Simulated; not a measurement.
# Bismuthene bilayer (AB) in a perpendicular field

Wanted: the out-of-plane response of the bismuthene bilayer (AB). A positive field points along +c.

Program: an electronic-structure code. Level of theory: plane-wave DFT, PBE-D3(BJ), built-in PAW (set soft_1); PAW set soft_1, in the first sound run; inputs show where later runs differ. Results are calculated unless marked as measured.

## Step 1: The starting structure

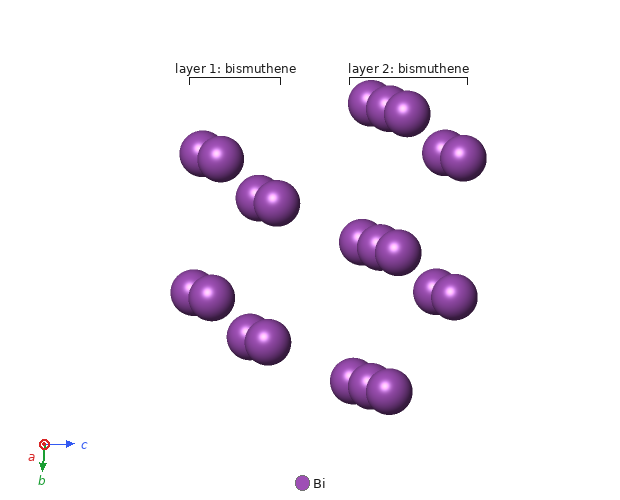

The cell as given, from the side, with the c axis across the page (bismuth purple). 2×2×1 cells are drawn. Some periodic images of atoms are drawn too.

The cell holds 4 atoms: 4 Bi. Its edges and angles: a = 4.340 Å, b = 4.340 Å, c = 43.980 Å, α = 90.0°, β = 90.0°, γ = 120.0°. Regions: layer 1: bismuthene, 2 atoms (2 Bi); layer 2: bismuthene, 2 atoms (2 Bi). Vacuum lies along c.

## Step 2: Relaxation

The starting cell is a guess, so the in-plane lattice and the atoms are relaxed first, with the slab cut off from its images along the normal.

The input, input.yaml:

```yaml
crystal:
  lattice:
    - [4.34, 0.0, 0.0]
    - [-2.17, 3.7585502524, 0.0]
    - [0.0, 0.0, 43.9800000012]
  atoms:
    - { symbol: Bi, position: [0.6666666667, 0.3333333333, 0.4263301501] }
    - { symbol: Bi, position: [0.3333333333, 0.6666666667, 0.465893588] }
    - { symbol: Bi, position: [0.0, 0.0, 0.534106412] }
    - { symbol: Bi, position: [0.6666666667, 0.3333333333, 0.5736698499] }
  periodic: [true, true, false]
kpoints:
  mp_grid: { grid: [12, 12, 1] }
hamiltonian:
  xc: pbe
  dispersion: d3bj
  pseudopotentials: { kind: paw, paw: { folder: soft_1 } }
scf:
  occupations: { method: fermi_dirac, width: 0.05 }
  convergence: { dr2_threshold: 1.0e-09 }
relax:
  f_tol: 0.004
  max_steps: 90
  cell: {}
output:
  write_potential: true
  write_density: true
  volumetric_format: npy
```

Command:

```
$ dft run input.yaml --threads 4 --pin off --max-ram 6144MiB --backend cpu --events-out ev --progress --plain --runs-dir out
```

Numbers of over 12 decimals in the logs are rounded to 6 here.

What it wrote:

```text
Warning: relax.cell: scf.convergence.dr2_threshold = 1e-9 eV is looser than the 1.47280610848e-10 eV advised for a relaxation that steers and ends on the stress (1e-10 eV for each atom of the cell: 4, times the square of relax.cell.stress_2d_tol = 0.05 N/m over 16.5 Å (the atoms' height at the walk's start and 5 Å past either face), 3.034e-2 GPa, over a crystal's default 0.05). What an SCF threshold leaves in a stress goes as its square root, and in the free energy as the threshold itself, and one threshold admits the most on a small cell: [figures from the program's tests cut] Set scf.convergence.dr2_threshold to 1.47280610848e-10 eV or tighter. [rest of the remark cut]
Engine: dft, aarch64-unknown-linux-gnu
Pseudopotentials: kind: paw
Pseudopotential: Bi, paw, valence charge 15, recommended cutoff 420 eV (normal), soft_1/Bi.paw
Functional definition: PBE
  parameter kappa = 0.804
  parameter beta = 0.066725
  exchange = pbe_x(kappa = kappa, mu = beta*pi^2/3)
  correlation = pbe_c(beta = beta)
Crystal: 4 atoms, lattice volume = 717.407 Å³
Basis set: ecut = 420 eV, 14097 PW (Γ), exchange–correlation on 60×60×600 points (8 copies of the dense FFT grid, shifted against one another)
Bands: 36, of which v1, the nominal top of the filled ones, is band 30 counted from 1 (29 counted from 0)
Symmetry: 12 space group operations
Space group: P-3m1 (ITA 164), of the structure as read, at distance tolerance 9.0e-5 Å
k-points: 19 of 144
Non-local potential: Bi, projectors of the file, l = 0: 2, l = 1: 2, l = 2: 2, l = 3: 1
PAW form: soft (Blöchl's): semilocal exchange-correlation on the pseudo side does not see the compensation charge
PAW one-centre angular grid: Bi, 590 points (default); XC on 64 Gauss nodes
Initial density: superposition of atomic densities (neutral atoms: chi_scale 0, normalization atom)
Initial wavefunctions: pseudopotential atomic-orbital guess
Functional: x = pbe(κ = 0.804, μ = 0.219515), c = pbe(β = 0.066725)
iter 1 solved again at ethr=7.64e-4 eV; its pass at ethr=3.10e-3 eV (dr2=4.58e-1 eV) is discarded
SCF iter   1: F=—  HF=-49597.900448 eV  |F-HF|=—  |Δ(HF+E_count)|=         —  Δρ=6.65e-3  dr2=4.64e-1  ethr=7.64e-4  ⟨swp⟩=1.7  Hψ=5495  notcnv=0
preconditioner: auto → LDOS  [insulator: Δε(μ)=0.161 eV  Ē_g=7.412 eV  σ=0.050 eV  W_gap=0.53  n_scr=78 (ndim 8)  ℏωp=6.1 eV  f_vac=0.749  D(μ)=0.21/eV (n_scr^D=2)  ε∞_Penn≈1.7  β→1.0]
SCF iter   2: F=—  HF=-49597.940273 eV  |F-HF|=—  |Δ(HF+E_count)|=   3.98e-2  Δρ=3.18e-3  dr2=8.89e-1  ethr=7.64e-4  ⟨swp⟩=5.5  Hψ=1679  notcnv=0
SCF iter   3: F=—  HF=-49597.975221 eV  |F-HF|=—  |Δ(HF+E_count)|=   3.49e-2  Δρ=3.72e-3  dr2=1.37e0  ethr=7.64e-4  ⟨swp⟩=4.3  Hψ=1465  notcnv=0  defer=3
SCF iter   4: F=—  HF=-49597.840901 eV  |F-HF|=—  |Δ(HF+E_count)|=   1.34e-1  Δρ=1.02e-3  dr2=7.43e-2  ethr=7.64e-4  ⟨swp⟩=3.1  Hψ=1083  notcnv=0  defer=8
SCF iter   5: F=—  HF=-49597.832123 eV  |F-HF|=—  |Δ(HF+E_count)|=   8.78e-3  Δρ=2.14e-4  dr2=1.46e-3  ethr=1.24e-4  ⟨swp⟩=2.6  Hψ=967  notcnv=0  defer=8
SCF iter   6: F=—  HF=-49597.832208 eV  |F-HF|=—  |Δ(HF+E_count)|=   8.58e-5  Δρ=5.90e-5  dr2=4.47e-5  ethr=2.43e-6  ⟨swp⟩=2.7  Hψ=1404  notcnv=0  defer=8
SCF iter   7: F=—  HF=-49597.832204 eV  |F-HF|=—  |Δ(HF+E_count)|=   4.96e-6  Δρ=1.86e-5  dr2=2.67e-6  ethr=7.46e-8  ⟨swp⟩=3.1  Hψ=1460  notcnv=0  defer=8
SCF iter   8: F=—  HF=-49597.832273 eV  |F-HF|=—  |Δ(HF+E_count)|=   6.94e-5  Δρ=6.37e-6  dr2=3.08e-7  ethr=4.45e-9  ⟨swp⟩=3.3  Hψ=1618  notcnv=0  defer=8
SCF iter   9: F=—  HF=-49597.832273 eV  |F-HF|=—  |Δ(HF+E_count)|=   6.21e-8  Δρ=1.17e-6  dr2=1.28e-8  ethr=5.13e-10  ⟨swp⟩=2.5  Hψ=1396  notcnv=0  defer=8
SCF iter  10: F=-49597.832273 eV  HF=-49597.832273 eV  |F-HF|=9.97e-10  |Δ(HF+E_count)|=   7.93e-9  Δρ=3.89e-7  dr2=9.70e-10  ethr=1.67e-12  ⟨swp⟩=9.8  Hψ=5979  notcnv=0
SCF 1 converged in 10 iterations: F = -49597.832273 eV  dr2 = 9.70e-10
  greatest PAW one-centre occupation: 0.987 electrons in one spin orbital (limit 2), on the Bi atom at site 2 (counted from 0), in its partial waves of l = 2
relax step   1: F+E_penalty+E_count = -49597.83227288 eV  Δ(F+E_penalty+E_count) = +0.000e0 eV  max|allowed force component| = 2.032e-1 eV/Å  Δτ_max = 0.0000 Å  P = -0.435 N/m  Ω = 717.407 Å³  fix = [c, alpha, beta]  reactions: c -0.000 N/m  (10 SCF iters, accepted)
Crystal: 4 atoms, lattice volume = 717.084 Å³
Basis set: ecut = 420 eV, 14073 PW (Γ), exchange–correlation on 60×60×600 points (8 copies of the dense FFT grid, shifted against one another)
Initial density: handed on by an earlier stage of this run
Initial wavefunctions: those handed on with the density
iter 1 solved again at ethr=1.27e-4 eV; its pass at ethr=3.10e-3 eV (dr2=7.64e-2 eV) is discarded
SCF iter   1: F=—  HF=-49597.889878 eV  |F-HF|=—  |Δ(HF+E_count)|=         —  Δρ=3.22e-3  dr2=7.88e-2  ethr=1.27e-4  ⟨swp⟩=2.0  Hψ=4299  notcnv=0
preconditioner: auto → LDOS  [insulator: Δε(μ)=0.291 eV  Ē_g=7.748 eV  σ=0.050 eV  W_gap=0.84  n_scr=78 (ndim 8)  ℏωp=6.2 eV  f_vac=0.766  D(μ)=0.31/eV (n_scr^D=2)  ε∞_Penn≈1.6  β→1.0]
SCF iter   2: F=—  HF=-49597.953417 eV  |F-HF|=—  |Δ(HF+E_count)|=   6.35e-2  Δρ=2.46e-3  dr2=6.12e-1  ethr=1.27e-4  ⟨swp⟩=5.1  Hψ=1486  notcnv=0  recentre
SCF iter   3: F=—  HF=-49597.890624 eV  |F-HF|=—  |Δ(HF+E_count)|=   6.28e-2  Δρ=1.87e-3  dr2=6.85e-2  ethr=1.27e-4  ⟨swp⟩=5.1  Hψ=1757  notcnv=0
SCF iter   4: F=—  HF=-49597.885152 eV  |F-HF|=—  |Δ(HF+E_count)|=   5.47e-3  Δρ=2.24e-4  dr2=1.77e-4  ethr=1.14e-4  ⟨swp⟩=2.7  Hψ=919  notcnv=0  defer=2
SCF iter   5: F=—  HF=-49597.885038 eV  |F-HF|=—  |Δ(HF+E_count)|=   1.14e-4  Δρ=3.26e-5  dr2=2.25e-5  ethr=2.95e-7  ⟨swp⟩=3.5  Hψ=1514  notcnv=0  defer=2
SCF iter   6: F=—  HF=-49597.885037 eV  |F-HF|=—  |Δ(HF+E_count)|=   1.02e-6  Δρ=1.18e-5  dr2=6.17e-7  ethr=3.75e-8  ⟨swp⟩=3.2  Hψ=1339  notcnv=0  defer=2
SCF iter   7: F=—  HF=-49597.885106 eV  |F-HF|=—  |Δ(HF+E_count)|=   6.90e-5  Δρ=2.32e-6  dr2=3.60e-8  ethr=1.03e-9  ⟨swp⟩=3.3  Hψ=1528  notcnv=0  defer=2
SCF iter   8: F=—  HF=-49597.885106 eV  |F-HF|=—  |Δ(HF+E_count)|=   9.51e-8  Δρ=5.85e-7  dr2=2.58e-9  ethr=6.00e-11  ⟨swp⟩=2.8  Hψ=1413  notcnv=0  defer=2
SCF iter   9: F=-49597.885106 eV  HF=-49597.885106 eV  |F-HF|=9.17e-10  |Δ(HF+E_count)|=   1.24e-8  Δρ=1.56e-7  dr2=2.16e-10  ethr=1.67e-12  ⟨swp⟩=11.1  Hψ=5128  notcnv=0
SCF 2 converged in 9 iterations: F = -49597.885106 eV  dr2 = 2.16e-10
[...]
SCF iter   5: F=—  HF=-49597.880200 eV  |F-HF|=—  |Δ(HF+E_count)|=   1.09e-4  Δρ=2.35e-5  dr2=3.70e-6  ethr=1.86e-7  ⟨swp⟩=4.0  Hψ=1675  notcnv=0  defer=6
SCF iter   6: F=—  HF=-49597.880275 eV  |F-HF|=—  |Δ(HF+E_count)|=   7.50e-5  Δρ=8.14e-6  dr2=4.42e-7  ethr=6.16e-9  ⟨swp⟩=3.3  Hψ=1540  notcnv=0  defer=6
SCF iter   7: F=—  HF=-49597.880276 eV  |F-HF|=—  |Δ(HF+E_count)|=   2.78e-7  Δρ=1.97e-6  dr2=2.85e-8  ethr=7.37e-10  ⟨swp⟩=3.1  Hψ=1485  notcnv=0  defer=6
SCF iter   8: F=—  HF=-49597.880276 eV  |F-HF|=—  |Δ(HF+E_count)|=   3.72e-8  Δρ=5.86e-7  dr2=1.70e-9  ethr=4.75e-11  ⟨swp⟩=3.2  Hψ=1500  notcnv=0  defer=6
SCF iter   9: F=-49597.880276 eV  HF=-49597.880276 eV  |F-HF|=7.71e-10  |Δ(HF+E_count)|=   1.12e-8  Δρ=1.37e-7  dr2=1.58e-10  ethr=1.67e-12  ⟨swp⟩=11.2  Hψ=5216  notcnv=0
SCF 3 converged in 9 iterations: F = -49597.880276 eV  dr2 = 1.58e-10
relax step   3: F+E_penalty+E_count = -49597.88027570 eV  Δ(F+E_penalty+E_count) = +4.830e-3 eV  max|allowed force component| = 1.591e-1 eV/Å  Δτ_max = 0.1756 Å  P = +0.994 N/m  Ω = 721.626 Å³  energy of the carried Pulay correction = -6.379e-5 eV  fix = [c, alpha, beta]  (9 SCF iters, rejected (line search))
[...]
relax step   4: F+E_penalty+E_count = -49597.90068887 eV  Δ(F+E_penalty+E_count) = -1.558e-2 eV  max|allowed force component| = 2.222e-2 eV/Å  Δτ_max = 0.0703 Å  P = +0.291 N/m  Ω = 724.647 Å³  energy of the carried Pulay correction = -1.092e-4 eV  fix = [c, alpha, beta]  reactions: c +0.000 N/m  (10 SCF iters, accepted)
[...]
relax step   5: F+E_penalty+E_count = -49597.89686286 eV  Δ(F+E_penalty+E_count) = +3.826e-3 eV  max|allowed force component| = 1.228e-1 eV/Å  Δτ_max = 0.1000 Å  P = -0.266 N/m  Ω = 743.111 Å³  energy of the carried Pulay correction = -3.829e-4 eV  fix = [c, alpha, beta]  (9 SCF iters, rejected (line search))
[...]
relax step   6: F+E_penalty+E_count = -49597.90335913 eV  Δ(F+E_penalty+E_count) = -2.670e-3 eV  max|allowed force component| = 9.786e-3 eV/Å  Δτ_max = 0.0344 Å  P = +0.054 N/m  Ω = 732.236 Å³  energy of the carried Pulay correction = -2.225e-4 eV  fix = [c, alpha, beta]  reactions: c +0.000 N/m  (9 SCF iters, accepted)
[...]
relax step   7: F+E_penalty+E_count = -49597.90343106 eV  Δ(F+E_penalty+E_count) = -7.193e-5 eV  max|allowed force component| = 1.509e-3 eV/Å  Δτ_max = 0.0074 Å  P = -0.005 N/m  Ω = 733.879 Å³  energy of the carried Pulay correction = -2.469e-4 eV  fix = [c, alpha, beta]  reactions: c -0.000 N/m  (7 SCF iters, accepted)
Initial wavefunctions: pseudopotential atomic-orbital guess (no wavefunctions were taken with the density)
iter 1 solved again at ethr=3.76e-7 eV; its pass at ethr=3.10e-3 eV (dr2=2.26e-4 eV) is discarded
SCF iter   1: F=—  HF=-49597.901110 eV  |F-HF|=—  |Δ(HF+E_count)|=         —  Δρ=5.40e-5  dr2=6.62e-7  ethr=3.76e-7  ⟨swp⟩=5.1  Hψ=7147  notcnv=0
preconditioner: auto → LDOS  [insulator: Δε(μ)=0.345 eV  Ē_g=7.746 eV  σ=0.050 eV  W_gap=0.89  n_scr=78 (ndim 8)  ℏωp=6.1 eV  f_vac=0.768  D(μ)=0.29/eV (n_scr^D=2)  ε∞_Penn≈1.6  β→1.0]
SCF iter   2: F=—  HF=-49597.903686 eV  |F-HF|=—  |Δ(HF+E_count)|=   2.58e-3  Δρ=2.86e-6  dr2=6.66e-7  ethr=1.10e-9  ⟨swp⟩=4.4  Hψ=1774  notcnv=0
SCF iter   3: F=—  HF=-49597.903665 eV  |F-HF|=—  |Δ(HF+E_count)|=   2.18e-5  Δρ=4.95e-6  dr2=1.71e-6  ethr=1.10e-9  ⟨swp⟩=3.7  Hψ=1412  notcnv=0  recentre
SCF iter   4: F=—  HF=-49597.903682 eV  |F-HF|=—  |Δ(HF+E_count)|=   1.71e-5  Δρ=1.59e-6  dr2=2.34e-7  ethr=1.10e-9  ⟨swp⟩=3.2  Hψ=1256  notcnv=0
SCF iter   5: F=—  HF=-49597.903685 eV  |F-HF|=—  |Δ(HF+E_count)|=   3.56e-6  Δρ=4.11e-7  dr2=2.22e-9  ethr=3.90e-10  ⟨swp⟩=2.2  Hψ=806  notcnv=0
SCF iter   6: F=-49597.903686 eV  HF=-49597.903686 eV  |F-HF|=1.28e-7  |Δ(HF+E_count)|=   8.77e-7  Δρ=8.63e-8  dr2=6.10e-11  ethr=1.67e-12  ⟨swp⟩=16.6  Hψ=6049  notcnv=0
SCF 8 converged in 6 iterations: F = -49597.903686 eV  dr2 = 6.10e-11
relax step   8: F+E_penalty+E_count = -49597.90368631 eV  Δ(F+E_penalty+E_count) = -2.553e-4 eV  max|allowed force component| = 1.517e-3 eV/Å  Δτ_max = 0.0000 Å  P = -0.005 N/m  Ω = 733.879 Å³  fix = [c, alpha, beta]  reactions: c -0.000 N/m  stress off target by 4.75e-3 N/m on what of the cell is left free  SCF on the basis re-selected at this cell (its energy is not comparable with the rows above)  (6 SCF iters)
basis re-selected at this cell: Δ(F+E_penalty+E_count) = -2.553e-4 eV, ΔP = +0.000 N/m vs the last step (what re-selecting the basis moved, of the pressure what is left beyond the Pulay correction that the steps carried, after the strain that the cell walked since its last selection, with what the two solves' SCF thresholds leave and, on support functions, any second-order correction that the steps lacked; it is no m [...]
WARN: The input density's exchange-correlation potential varies sharply where the density is thin. Do not read a vacuum level from v_tot or v_xc, or from such a field of the output density. On a cell that repeats whose density bears no net charge and no dipole along the vacuum's axis use v_es (v_loc + v_h of the components); under efield.dipole_correction with no amplitude use v_es + v_field, which holds any external [...]
SCF converged after 6 iterations
Free energy (F): -49597.903686 eV
Harris-Foulkes:  -49597.903686 eV  (|F-HF|=1.28e-7)
Internal energy: -49597.900903 eV  (E = F + TS)
E sigma→0 (E₀):  -49597.902295 eV
Entropy (-TS):   -0.002783 eV (-0.696 meV/atom)
Fermi energy:    -3.848428 eV
--- Per-component energies (eV) ---
  E_band       = -1254.807272
  E_kinetic    = 1016.079397
  E_local      = -168184.776485  (includes V_loc(G=0)·N_el)
  E_nonlocal   = 1631.722986
  E_hartree    = 82991.567457
  E_xc         = -604.017351
  E_vxc        = -521.209706  (∫ρ·V_xc dr)
  E_paw        = -42654.126565  (= ΣΔE_a)
  E_vpaw       = -1179.757458  (= ΣTr[D̂ρ^β])
  E_aug_tail   = 0.000834  (compensation charges beyond the density's cutoff)
  E_ewald      = 76206.939137
  E_disp       = -1.290312  (pairwise vdW)
  E_smearing   = -0.002783  (= −TS)
  E_closure    = 0.000000  (closes the sum)
  Σ components = -49597.903686   (vs F -49597.903686, Δ=0.00e0)
--- Forces (eV/Å), atoms counted from 1 ---
  atom   1  Bi    -0.00000000    -0.00000000     0.00129300
  atom   2  Bi     0.00000000     0.00000000    -0.00151749
  atom   3  Bi    -0.00000000    -0.00000000     0.00151749
  atom   4  Bi     0.00000000     0.00000000    -0.00129300
  max |Σ_I F_I| component: 8.67e-19 eV/Å
--- 2D stress c σ (N/m, compression-positive) ---
       -0.004749      -0.000000       0.000000
       -0.000000      -0.004749       0.000000
        0.000000       0.000000      -0.000000
  P = ½ c Tr σ = -0.0047 N/m
--- Band table (eV; the first three rows and the last of 19) ---
  k-point 0: bands = [... 26 lower, -4.6351, -4.3988, -4.3088, -4.3088, -4.0160, -2.2916, -2.2916, -2.0822, ... 2 higher]
  k-point 1: bands = [... 26 lower, -4.9679, -4.8335, -4.3909, -3.9582, -3.3675, -2.7435, -2.1730, -1.8210, ... 2 higher]
  k-point 2: bands = [... 26 lower, -5.2279, -5.1762, -4.6421, -4.3749, -3.2122, -2.4259, -1.9591, -1.8561, ... 2 higher]
  k-point 18: bands = [... 26 lower, -6.8995, -6.0818, -6.0818, -5.6687, -2.7726, -2.7726, -1.9389, -0.2799, ... 2 higher]
  the weakly bound empty levels are not read free of the cell's end (no_gap_told)
--- Relaxed structure (7 steps of the walk, 5 accepted, 1 SCFs on fresh bases) ---
  F+E_penalty+E_count = -49597.90368631 eV   max|allowed force component| = 1.517e-3 eV/Å   (the final SCF, on the basis selected at the relaxed cell)
  cell:  # Å, volume = 733.8789 Å³
    - [4.389543, 0, 0]
    - [-2.194771, 3.801455, 0]
    - [0, 0, 43.9800000012]
  atoms:
    - { symbol: Bi, position: [0.666667, 0.333333, 0.433067] }
    - { symbol: Bi, position: [0.333333, 0.666667, 0.471521] }
    - { symbol: Bi, position: [1.09451328080772e-18, 1.1440885102851056e-17, 0.528479] }
    - { symbol: Bi, position: [0.666667, 0.333333, 0.566933] }
```

The job ended after 75 s (4 threads of Arm Neoverse V1, shared host; peak memory 1.3 GiB; 4.9 min of CPU time).

The steps of the relaxation:

| step | energy less that of the first step (eV) | largest force component (eV/Å) | volume (Å³) |
| --- | --- | --- | --- |
| 1 | 0.0000 | 0.2032 | 717.41 |
| 2 | -0.0528 | 0.2160 | 717.08 |
| 3 | -0.0480 | 0.1591 | 721.63 |
| 4 | -0.0684 | 0.0222 | 724.65 |
| 5 | -0.0646 | 0.1228 | 743.11 |
| 6 | -0.0711 | 0.0098 | 732.24 |
| 7 | -0.0712 | 0.0015 | 733.88 |
| 8* | -0.0714 | 0.0015 | 733.88 |

Relaxation steps marked * repeat the geometry before them on a plane-wave basis chosen anew for their cell, so energy and pressure can jump there. Relaxation steps 3, 5 were tried and not accepted.

The run keeps the 12 symmetry operations that it works with, so distortions that break them were not tested.

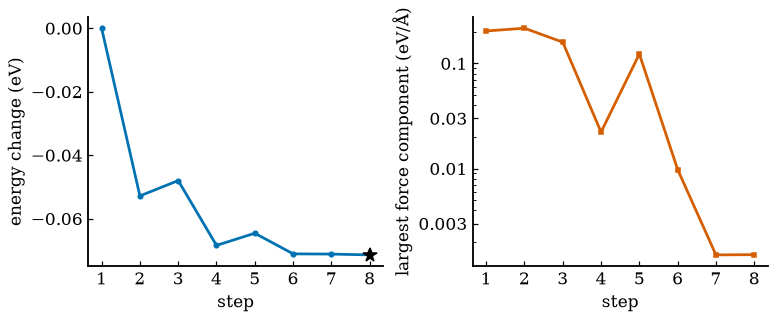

Energy and largest force along the relaxation. Stars mark steps on a basis chosen anew.

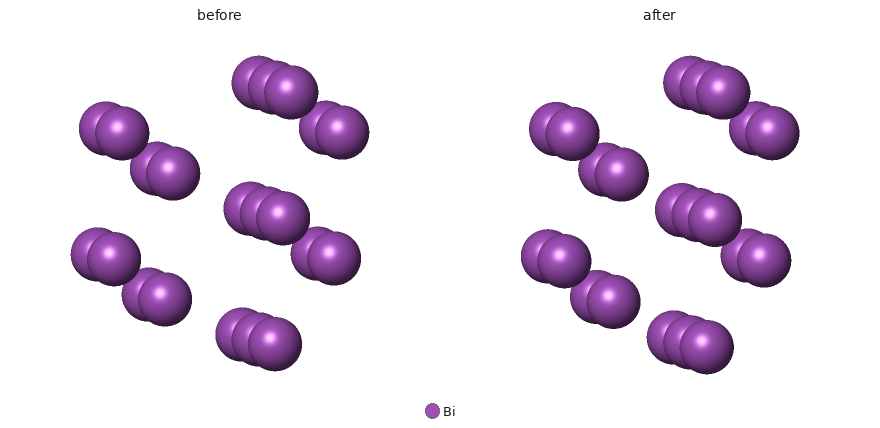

The structure before and after the relaxation, drawn at the same scale.

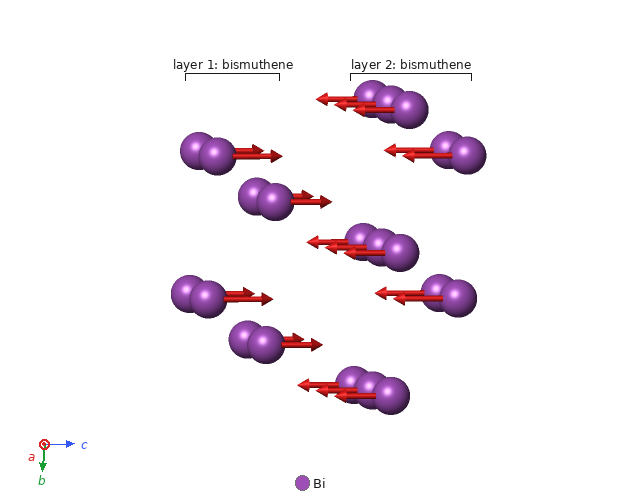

Displacements in the relaxation, exaggerated, measured against the changing cell; the longest in the cell stands for 0.30 Å. 2×2×1 cells are drawn. Some periodic images of atoms are drawn too.

| cell as run | before | after | change |
| --- | --- | --- | --- |
| a (Å) | 4.340 | 4.390 | +1.1 % |
| b (Å) | 4.340 | 4.390 | +1.1 % |

The atoms that moved most (Å, along periodic axes as changes of fractional coordinates times the final cell, across vacuum about the mean position):

| atom | dx | dy | dz | length |
| --- | --- | --- | --- | --- |
| Bi1 | 0.000 | 0.000 | 0.296 | 0.296 |
| Bi4 | 0.000 | 0.000 | -0.296 | 0.296 |
| Bi3 | 0.000 | 0.000 | -0.247 | 0.247 |
| Bi2 | 0.000 | 0.000 | 0.247 | 0.247 |

The relaxed structure:

```cif
data_structure
_symmetry_space_group_name_H-M 'P 1'
_symmetry_Int_Tables_number 1
_cell_length_a 4.3895
_cell_length_b 4.3895
_cell_length_c 43.9800
_cell_angle_alpha 90.000
_cell_angle_beta 90.000
_cell_angle_gamma 120.000
_cell_volume 733.88
loop_
_atom_site_label
_atom_site_type_symbol
_atom_site_fract_x
_atom_site_fract_y
_atom_site_fract_z
_atom_site_occupancy
Bi1 Bi 0.66667 0.33333 0.43307 1
Bi2 Bi 0.33333 0.66667 0.47152 1
Bi3 Bi 0.00000 0.00000 0.52848 1
Bi4 Bi 0.66667 0.33333 0.56693 1
```

This step gave:

```
energy at zero smearing : -49597.9023 eV
```

The lattice constant a goes from 4.340 to 4.390 Å.

(Part 1 of 4 ends here.)

[Logs are printed without paths, hosts, clocks, repeated set-up lines and the standing remarks that a program may print on its own settings, such as how far it seeks lower states.]

[Hosts, paths, dates, database ids (printed as entryN), source tags and the programs' standing remarks are cut or masked in the printed files.]

[Maps of the electrostatic potential energy from the program leave out the sawtooth potential of an applied field or a dipole correction, so their vacuum need not be flat; planar profiles and work functions include it.]
